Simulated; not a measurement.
Geometry relaxation of NiO$_{2}$ (part 1 of 4)

NiO$_{2}$ (15 atoms in the cell), computed with DFT PBEsol, scalar-relativistic, plane waves, PAW, spin-polarised.

It belongs to a series of runs on one base structure; here: zigzag ribbon, 5 formula units a period, edge spins opposed.

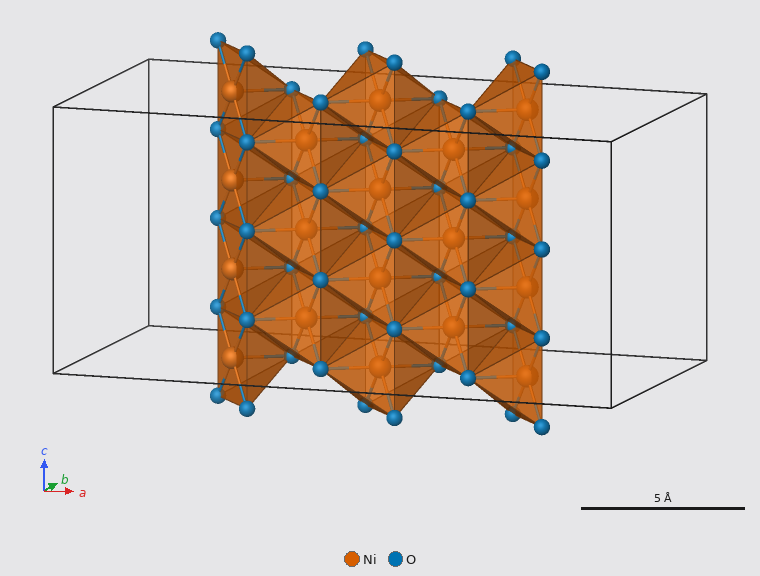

Fig. 1: The starting structure (polyhedral view of the 3 repeat of the cell, with the vacuum cut short, seen slightly off an axis; polyhedra are completed across the faces of the cell). An atom can appear more than once, as a periodic image.

Input file:
```yaml
crystal:
  lattice:
    - [20.2, 0.0, 0.0]
    - [0.0, 11.2, 0.0]
    - [0.0, 0.0, 2.7833706232]
  atoms:
    - { symbol: Ni, position: [0.2613396368, 0.5, 0.0], spin: 1.0 }
    - { symbol: Ni, position: [0.3806698184, 0.5, 0.5] }
    - { symbol: Ni, position: [0.5, 0.5, 0.0] }
    - { symbol: Ni, position: [0.6193301816, 0.5, 0.5] }
    - { symbol: Ni, position: [0.7386603632, 0.5, 0.0], spin: -1.0 }
    - { symbol: O, position: [0.2215629097, 0.5833500986, 0.5], spin: 1.0 }
    - { symbol: O, position: [0.3408930912, 0.5833500986, 1.0] }
    - { symbol: O, position: [0.4602232728, 0.5833500986, 0.5] }
    - { symbol: O, position: [0.5795534544, 0.5833500986, 0.0] }
    - { symbol: O, position: [0.698883636, 0.5833500986, 0.5] }
    - { symbol: O, position: [0.301116364, 0.4166499014, 0.5] }
    - { symbol: O, position: [0.4204465456, 0.4166499014, 0.0] }
    - { symbol: O, position: [0.5397767272, 0.4166499014, 0.5] }
    - { symbol: O, position: [0.6591069088, 0.4166499014, 0.0] }
    - { symbol: O, position: [0.7784370903, 0.4166499014, 0.5], spin: -1.0 }
basis:
  ecutwfc: 420
kpoints:
  mp_grid: { grid: [1, 1, 19] }
hamiltonian:
  xc: pbesol
scf:
  occupations: { method: gaussian, width: 0.05 }
  lower_state_search: "off"
output:
  forces: true
  stress: true
  eigenvalues: true
  populations: true
  write_density: true
  write_potential: true
  elf: true
  volumetric_format: npy
magnetization:
  spin_polarized: true
relax:
  adjacent_minimum: "off"
  f_tol: 0.02
  max_steps: 45
  cell: { fix: [a, b, alpha, beta, gamma], stress_tol: 0.03 }
```

Run on 4 threads of Arm Neoverse V1, 24 GiB of memory available, shared host.

Launched with:
```bash
dft run input.yaml --threads 4 --pin off --max-ram 11264MiB --backend cpu --events-out ev --progress --plain --runs-dir out
```

Log:
```
Engine: dft, aarch64-unknown-linux-gnu
Pseudopotentials: kind: paw
Pseudopotential: Ni, paw, valence charge 18, recommended cutoff 420 eV (normal), Ni.paw
Pseudopotential: O, paw, valence charge 6, recommended cutoff 420 eV (normal), O.paw
Functional definition: PBEsol
  exchange = pbesol_x
  correlation = pbesol_c
Crystal: 15 atoms, lattice volume = 629.710 Å³
Basis set: ecut = 420 eV, 12363 PW (Γ), exchange–correlation on 288×150×40 points (8 copies of the dense FFT grid, shifted against one another)
Bands: 93, of which v1, the nominal top of the filled ones, is band 75 counted from 1 (74 counted from 0)
Symmetry: 2 space group operations
Space group: Pm (ITA 6), of the structure as read, at distance tolerance 8.6e-5 Å
Magnetic group: BNS 10.44 (UNI 51), of the structure as read, at distance tolerance 8.6e-5 Å
k-points: 10 of 19
Non-local potential: Ni, projectors of the file, l = 0: 3, l = 1: 2, l = 2: 3, l = 3: 1
Non-local potential: O, projectors of the file, l = 0: 2, l = 1: 2, l = 2: 1
PAW form: soft (Blöchl's): semilocal exchange-correlation on the pseudo side does not see the compensation charge
PAW frozen core: Ni, regenerated for the run's functional, and the local potential with it (the file was generated under x = pbe(κ = 0.804, μ = 0.2195149727645171), c = pbe(β = 0.06672455060314922))
PAW frozen core: O, regenerated for the run's functional, and the local potential with it (the file was generated under x = pbe(κ = 0.804, μ = 0.2195149727645171), c = pbe(β = 0.06672455060314922))
PAW one-centre angular grid: Ni, 590 points (default); XC on 64 Gauss nodes
PAW one-centre angular grid: O, 110 points (default); XC on 64 Gauss nodes
Initial density: superposition of atomic densities (neutral atoms: chi_scale 0, normalization atom)
Starting moments: Σ|m| = 4 μB on 4 of 15 sites
Starting magnetic order: antiferromagnet; an inversion exchanges its spin sublattices: spin-degenerate at every k-point
Initial wavefunctions: pseudopotential atomic-orbital guess
Functional: x = pbesol(κ = 0.804, μ = 0.12345679012345678), c = pbesol(β = 0.046)
SCF iter   1: F=—  HF=-34622.949121 eV  |F-HF|=—  |Δ(HF+E_count)|=         —  Δρ=5.91e-2 (↑5.91e-2 ↓5.91e-2)  dr2=5.56e1  dr2_m=2.65e0  M=0.000 μB ∫|m|=1.351 μB  β_m=0.30  ethr=3.10e-3  ⟨swp⟩=7.5  Hψ=7739  notcnv=0  defer=4
preconditioner: auto → LDOS  [metal: Δε(μ)=0.015 eV  Ē_g=11.178 eV  σ=0.050 eV  W_gap=0.16  n_scr=78 (ndim 8)  ℏωp=15.5 eV  f_vac=0.721  D(μ)=20.43/eV (n_scr^D=132)]
spin=Collinear: LDOS preconditioning applied to the charge; magnetization (m = ρ↑ − ρ↓) channel mixes plain (no charge-response kernel on spin).
SCF iter   2: F=—  HF=-34618.754094 eV  |F-HF|=—  |Δ(HF+E_count)|=    4.20e0  Δρ=4.04e-2 (↑4.04e-2 ↓4.04e-2)  dr2=2.44e1  dr2_m=2.48e0  M=-0.000 μB ∫|m|=0.872 μB  β_m=0.30  ethr=3.10e-3  ⟨swp⟩=3.0  Hψ=3438  notcnv=0  defer=160
preconditioner: auto → Resta (q_TF=auto, 2.148 Å⁻¹)  ε∞=3.1  [insulator: Δε(μ)=0.111 eV  Ē_g=10.813 eV  σ=0.050 eV  W_gap=0.87  n_scr=78 (ndim 8)  ℏωp=15.5 eV  f_vac=0.727  D(μ)=2.93/eV (n_scr^D=14)  ε∞_Penn≈3.1  vacuum switching on, ρ_ref=8.5e-3 e/Å³]
spin=Collinear: Resta preconditioning applied to the charge; magnetization (m = ρ↑ − ρ↓) channel mixes plain (no charge-response kernel on spin).
SCF iter   3: F=—  HF=-34619.682173 eV  |F-HF|=—  |Δ(HF+E_count)|=   9.28e-1  Δρ=5.15e-2 (↑5.15e-2 ↓5.15e-2)  dr2=5.95e1  dr2_m=1.35e0  M=-0.000 μB ∫|m|=1.239 μB  β_m=0.30  ethr=3.10e-3  ⟨swp⟩=3.3  Hψ=3876  notcnv=0  defer=160
SCF iter   4: F=—  HF=-34616.839491 eV  |F-HF|=—  |Δ(HF+E_count)|=    2.84e0  Δρ=2.00e-2 (↑2.00e-2 ↓2.00e-2)  dr2=8.35e0  dr2_m=7.27e-1  M=0.000 μB ∫|m|=0.769 μB  β_m=0.30  ethr=3.10e-3  ⟨swp⟩=3.3  Hψ=3542  notcnv=0  defer=160
SCF iter   5: F=—  HF=-34616.179162 eV  |F-HF|=—  |Δ(HF+E_count)|=   6.60e-1  Δρ=1.28e-2 (↑1.28e-2 ↓1.27e-2)  dr2=1.47e0  dr2_m=4.00e-1  M=-0.000 μB ∫|m|=0.713 μB  β_m=0.30  ethr=3.10e-3  ⟨swp⟩=2.0  Hψ=2255  notcnv=0  defer=179
SCF iter   6: F=—  HF=-34616.141060 eV  |F-HF|=—  |Δ(HF+E_count)|=   3.81e-2  Δρ=7.47e-3 (↑7.31e-3 ↓7.47e-3)  dr2=6.46e-1  dr2_m=1.43e-1  M=0.010 μB ∫|m|=0.863 μB  β_m=0.30  ethr=9.78e-4  ⟨swp⟩=2.6  Hψ=2761  notcnv=0  defer=177
SCF iter   7: F=—  HF=-34616.185022 eV  |F-HF|=—  |Δ(HF+E_count)|=   4.40e-2  Δρ=7.32e-3 (↑7.32e-3 ↓5.44e-3)  dr2=9.92e-1  dr2_m=8.82e-2  M=-0.078 μB ∫|m|=0.869 μB  β_m=0.30  ethr=4.31e-4  ⟨swp⟩=2.4  Hψ=2231  notcnv=0  defer=160
SCF iter   8: F=—  HF=-34616.270834 eV  |F-HF|=—  |Δ(HF+E_count)|=   8.58e-2  Δρ=9.81e-3 (↑9.81e-3 ↓8.42e-3)  dr2=4.94e0  dr2_m=4.28e-2  M=-0.110 μB ∫|m|=0.968 μB  β_m=0.30  ethr=4.31e-4  ⟨swp⟩=2.0  Hψ=2026  notcnv=0  defer=160
Mixer restart at iter 8: flushing history
spin-set hold released at iteration 8 (site moments contracting): the magnetisation degrees of freedom join the quasi-Newton model from the next iteration; the mixer history was flushed
SCF iter   9: F=—  HF=-34624.544572 eV  |F-HF|=—  |Δ(HF+E_count)|=    8.27e0  Δρ=9.59e-2 (↑9.59e-2 ↓9.36e-2)  dr2=6.27e2  dr2_m=1.17e-1  M=0.224 μB ∫|m|=0.602 μB  β_m=0.07  ethr=4.31e-4  ⟨swp⟩=3.0  Hψ=3802  notcnv=0  defer=162  recentre
SCF iter  10: F=—  HF=-34616.226618 eV  |F-HF|=—  |Δ(HF+E_count)|=    8.32e0  Δρ=7.18e-3 (↑4.09e-3 ↓7.18e-3)  dr2=1.63e0  dr2_m=4.22e-2  M=-0.048 μB ∫|m|=0.805 μB  β_m=0.11  ethr=4.31e-4  ⟨swp⟩=3.0  Hψ=3863  notcnv=0  defer=160
SCF iter  11: F=—  HF=-34616.192848 eV  |F-HF|=—  |Δ(HF+E_count)|=   3.38e-2  Δρ=5.60e-3 (↑2.34e-3 ↓5.60e-3)  dr2=4.50e-1  dr2_m=6.51e-2  M=-0.015 μB ∫|m|=0.738 μB  β_m=0.04  ethr=4.31e-4  ⟨swp⟩=2.0  Hψ=2247  notcnv=0  defer=163
SCF iter  12: F=—  HF=-34616.186771 eV  |F-HF|=—  |Δ(HF+E_count)|=   6.08e-3  Δρ=5.31e-3 (↑3.41e-3 ↓5.31e-3)  dr2=1.96e-1  dr2_m=8.73e-2  M=-0.005 μB ∫|m|=0.708 μB  β_m=0.17  ethr=3.00e-4  ⟨swp⟩=1.0  Hψ=1694  notcnv=0  defer=163
SCF iter  13: F=—  HF=-34616.189711 eV  |F-HF|=—  |Δ(HF+E_count)|=   2.94e-3  Δρ=4.31e-3 (↑4.31e-3 ↓3.66e-3)  dr2=7.88e-2  dr2_m=7.68e-2  M=-0.004 μB ∫|m|=0.726 μB  β_m=0.54  ethr=1.31e-4  ⟨swp⟩=1.9  Hψ=1808  notcnv=0  defer=163
SCF iter  14: F=—  HF=-34616.243947 eV  |F-HF|=—  |Δ(HF+E_count)|=   5.42e-2  Δρ=5.41e-3 (↑5.41e-3 ↓4.53e-3)  dr2=6.31e-1  dr2_m=3.99e-2  M=0.006 μB ∫|m|=0.611 μB  β_m=0.16  ethr=5.25e-5  ⟨swp⟩=2.1  Hψ=2849  notcnv=0  defer=163  recentre
SCF iter  15: F=—  HF=-34616.200718 eV  |F-HF|=—  |Δ(HF+E_count)|=   4.32e-2  Δρ=3.29e-3 (↑3.29e-3 ↓3.28e-3)  dr2=5.45e-2  dr2_m=5.21e-2  M=-0.013 μB ∫|m|=0.756 μB  β_m=0.10  ethr=5.25e-5  ⟨swp⟩=2.0  Hψ=3128  notcnv=0  defer=162
SCF iter  16: F=—  HF=-34616.210754 eV  |F-HF|=—  |Δ(HF+E_count)|=   1.00e-2  Δρ=2.51e-3 (↑1.97e-3 ↓2.51e-3)  dr2=3.86e-2  dr2_m=2.20e-2  M=-0.049 μB ∫|m|=0.794 μB  β_m=0.26  ethr=3.63e-5  ⟨swp⟩=1.9  Hψ=1934  notcnv=0  defer=160
SCF iter  17: F=—  HF=-34616.224376 eV  |F-HF|=—  |Δ(HF+E_count)|=   1.36e-2  Δρ=2.94e-3 (↑2.18e-3 ↓2.94e-3)  dr2=9.05e-2  dr2_m=1.16e-2  M=-0.016 μB ∫|m|=0.971 μB  β_m=0.25  ethr=2.57e-5  ⟨swp⟩=2.0  Hψ=2812  notcnv=0  defer=160
SCF iter  18: F=—  HF=-34616.219691 eV  |F-HF|=—  |Δ(HF+E_count)|=   4.68e-3  Δρ=2.22e-3 (↑2.22e-3 ↓1.10e-3)  dr2=2.99e-2  dr2_m=8.80e-3  M=-0.040 μB ∫|m|=0.960 μB  β_m=0.34  ethr=2.57e-5  ⟨swp⟩=2.0  Hψ=2249  notcnv=0  defer=160
SCF iter  19: F=—  HF=-34616.219612 eV  |F-HF|=—  |Δ(HF+E_count)|=   7.96e-5  Δρ=1.31e-3 (↑7.08e-4 ↓1.31e-3)  dr2=1.19e-2  dr2_m=3.30e-3  M=-0.005 μB ∫|m|=0.936 μB  β_m=0.32  ethr=2.00e-5  ⟨swp⟩=2.0  Hψ=2399  notcnv=0  defer=160
SCF iter  20: F=—  HF=-34616.219863 eV  |F-HF|=—  |Δ(HF+E_count)|=   2.51e-4  Δρ=7.38e-4 (↑7.38e-4 ↓7.12e-4)  dr2=3.32e-3  dr2_m=2.30e-3  M=-0.007 μB ∫|m|=0.965 μB  β_m=0.39  ethr=7.95e-6  ⟨swp⟩=2.0  Hψ=1899  notcnv=0  defer=160
SCF iter  21: F=—  HF=-34616.221689 eV  |F-HF|=—  |Δ(HF+E_count)|=   1.83e-3  Δρ=9.24e-4 (↑9.24e-4 ↓7.93e-4)  dr2=8.44e-3  dr2_m=2.10e-3  M=-0.005 μB ∫|m|=1.038 μB  β_m=0.40  ethr=2.21e-6  ⟨swp⟩=2.0  Hψ=2655  notcnv=0  defer=160
SCF iter  22: F=—  HF=-34616.222011 eV  |F-HF|=—  |Δ(HF+E_count)|=   3.22e-4  Δρ=9.37e-4 (↑9.37e-4 ↓6.69e-4)  dr2=7.41e-3  dr2_m=2.45e-3  M=0.003 μB ∫|m|=1.072 μB  β_m=0.54  ethr=2.21e-6  ⟨swp⟩=2.0  Hψ=2285  notcnv=0  defer=160
SCF iter  23: F=—  HF=-34616.225583 eV  |F-HF|=—  |Δ(HF+E_count)|=   3.57e-3  Δρ=1.11e-3 (↑9.33e-4 ↓1.11e-3)  dr2=2.98e-2  dr2_m=3.16e-4  M=0.006 μB ∫|m|=1.104 μB  β_m=0.22  ethr=2.21e-6  ⟨swp⟩=2.5  Hψ=2993  notcnv=0  defer=160  recentre
SCF iter  24: F=—  HF=-34616.223354 eV  |F-HF|=—  |Δ(HF+E_count)|=   2.23e-3  Δρ=7.48e-4 (↑7.48e-4 ↓5.86e-4)  dr2=5.70e-3  dr2_m=1.56e-3  M=-0.016 μB ∫|m|=1.113 μB  β_m=0.14  ethr=2.21e-6  ⟨swp⟩=2.0  Hψ=3191  notcnv=0  defer=160
SCF iter  25: F=—  HF=-34616.224248 eV  |F-HF|=—  |Δ(HF+E_count)|=   8.94e-4  Δρ=8.60e-4 (↑8.60e-4 ↓3.81e-4)  dr2=2.09e-3  dr2_m=2.04e-3  M=-0.002 μB ∫|m|=1.193 μB  β_m=0.25  ethr=2.21e-6  ⟨swp⟩=2.0  Hψ=2800  notcnv=0  defer=160
SCF iter  26: F=—  HF=-34616.226150 eV  |F-HF|=—  |Δ(HF+E_count)|=   1.90e-3  Δρ=7.03e-4 (↑7.03e-4 ↓5.41e-4)  dr2=1.81e-3  dr2_m=1.80e-3  M=-0.000 μB ∫|m|=1.295 μB  β_m=0.14  ethr=1.39e-6  ⟨swp⟩=2.5  Hψ=2745  notcnv=0  defer=160
SCF iter  27: F=—  HF=-34616.226987 eV  |F-HF|=—  |Δ(HF+E_count)|=   8.37e-4  Δρ=7.09e-4 (↑7.09e-4 ↓4.45e-4)  dr2=8.56e-4  dr2_m=1.72e-3  M=-0.000 μB ∫|m|=1.346 μB  β_m=0.55  ethr=1.21e-6  ⟨swp⟩=2.0  Hψ=2646  notcnv=0  defer=160
SCF iter  28: F=—  HF=-34616.229576 eV  |F-HF|=—  |Δ(HF+E_count)|=   2.59e-3  Δρ=6.85e-4 (↑6.85e-4 ↓4.51e-4)  dr2=7.28e-3  dr2_m=9.68e-4  M=-0.012 μB ∫|m|=1.471 μB  β_m=0.49  ethr=5.71e-7  ⟨swp⟩=3.0  Hψ=3876  notcnv=0  defer=160  recentre
SCF iter  29: F=—  HF=-34616.229344 eV  |F-HF|=—  |Δ(HF+E_count)|=   2.32e-4  Δρ=4.15e-4 (↑4.15e-4 ↓3.89e-4)  dr2=4.85e-3  dr2_m=2.55e-4  M=0.005 μB ∫|m|=1.423 μB  β_m=0.43  ethr=5.71e-7  ⟨swp⟩=2.0  Hψ=2739  notcnv=0  defer=160
SCF iter  30: F=—  HF=-34616.230456 eV  |F-HF|=—  |Δ(HF+E_count)|=   1.11e-3  Δρ=8.47e-4 (↑6.82e-4 ↓8.47e-4)  dr2=1.43e-2  dr2_m=2.76e-4  M=-0.003 μB ∫|m|=1.566 μB  β_m=0.30  ethr=5.71e-7  ⟨swp⟩=3.0  Hψ=4012  notcnv=0  defer=160  recentre
SCF iter  31: F=—  HF=-34616.229568 eV  |F-HF|=—  |Δ(HF+E_count)|=   8.88e-4  Δρ=2.43e-4 (↑2.43e-4 ↓1.86e-4)  dr2=4.04e-4  dr2_m=1.66e-4  M=-0.001 μB ∫|m|=1.490 μB  β_m=0.40  ethr=5.71e-7  ⟨swp⟩=2.9  Hψ=3477  notcnv=0  defer=162
SCF iter  32: F=—  HF=-34616.229688 eV  |F-HF|=—  |Δ(HF+E_count)|=   1.20e-4  Δρ=1.89e-4 (↑1.89e-4 ↓1.45e-4)  dr2=3.55e-4  dr2_m=7.94e-5  M=-0.000 μB ∫|m|=1.535 μB  β_m=0.43  ethr=2.69e-7  ⟨swp⟩=2.6  Hψ=2900  notcnv=0  defer=162
SCF iter  33: F=—  HF=-34616.229732 eV  |F-HF|=—  |Δ(HF+E_count)|=   4.35e-5  Δρ=1.90e-4 (↑1.90e-4 ↓1.89e-4)  dr2=6.48e-4  dr2_m=3.20e-5  M=0.000 μB ∫|m|=1.510 μB  β_m=0.33  ethr=2.37e-7  ⟨swp⟩=2.2  Hψ=2660  notcnv=0  defer=162
SCF iter  34: F=—  HF=-34616.229711 eV  |F-HF|=—  |Δ(HF+E_count)|=   2.02e-5  Δρ=1.07e-4 (↑6.59e-5 ↓1.07e-4)  dr2=1.67e-4  dr2_m=1.76e-5  M=-0.001 μB ∫|m|=1.521 μB  β_m=0.28  ethr=2.37e-7  ⟨swp⟩=2.0  Hψ=2423  notcnv=0  defer=162
SCF iter  35: F=—  HF=-34616.229708 eV  |F-HF|=—  |Δ(HF+E_count)|=   3.19e-6  Δρ=4.69e-5 (↑3.09e-5 ↓4.69e-5)  dr2=6.99e-6  dr2_m=6.35e-6  M=-0.000 μB ∫|m|=1.520 μB  β_m=0.42  ethr=1.11e-7  ⟨swp⟩=1.5  Hψ=1874  notcnv=0  defer=162
SCF iter  36: F=—  HF=-34616.229432 eV  |F-HF|=—  |Δ(HF+E_count)|=   2.77e-4  Δρ=4.18e-5 (↑3.87e-5 ↓4.18e-5)  dr2=3.44e-5  dr2_m=1.70e-6  M=0.000 μB ∫|m|=1.525 μB  β_m=0.42  ethr=4.66e-9  ⟨swp⟩=3.1  Hψ=3602  notcnv=0  defer=165
SCF iter  37: F=—  HF=-34616.229432 eV  |F-HF|=—  |Δ(HF+E_count)|=   7.68e-8  Δρ=5.02e-5 (↑2.33e-5 ↓5.02e-5)  dr2=2.17e-5  dr2_m=3.78e-6  M=-0.000 μB ∫|m|=1.521 μB  β_m=0.41  ethr=4.66e-9  ⟨swp⟩=2.0  Hψ=2621  notcnv=0  defer=165
SCF iter  38: F=—  HF=-34616.229434 eV  |F-HF|=—  |Δ(HF+E_count)|=   2.76e-6  Δρ=3.96e-5 (↑3.18e-5 ↓3.96e-5)  dr2=2.58e-5  dr2_m=1.74e-6  M=-0.000 μB ∫|m|=1.521 μB  β_m=0.29  ethr=4.66e-9  ⟨swp⟩=2.0  Hψ=2354  notcnv=0  defer=165
SCF iter  39: F=—  HF=-34616.229434 eV  |F-HF|=—  |Δ(HF+E_count)|=   4.51e-7  Δρ=1.77e-5 (↑1.77e-5 ↓1.70e-5)  dr2=6.06e-6  dr2_m=7.57e-7  M=0.000 μB ∫|m|=1.520 μB  β_m=0.24  ethr=4.66e-9  ⟨swp⟩=2.0  Hψ=2314  notcnv=0  defer=165
SCF iter  40: F=—  HF=-34616.229434 eV  |F-HF|=—  |Δ(HF+E_count)|=   3.46e-7  Δρ=1.63e-5 (↑1.63e-5 ↓1.28e-5)  dr2=3.36e-6  dr2_m=5.69e-7  M=-0.000 μB ∫|m|=1.520 μB  β_m=0.20  ethr=4.04e-9  ⟨swp⟩=1.7  Hψ=2256  notcnv=0  defer=165
SCF iter  41: F=—  HF=-34616.229434 eV  |F-HF|=—  |Δ(HF+E_count)|=   1.55e-7  Δρ=7.64e-6 (↑6.81e-6 ↓7.64e-6)  dr2=3.69e-7  dr2_m=2.25e-7  M=-0.000 μB ∫|m|=1.519 μB  β_m=0.30  ethr=2.24e-9  ⟨swp⟩=1.6  Hψ=1771  notcnv=0  defer=165
```

The PBEsol cell relaxation behind this (15 atoms in its input) took 17 min on 4 threads of Arm Neoverse V1. The machine was shared, and the program was a development build.
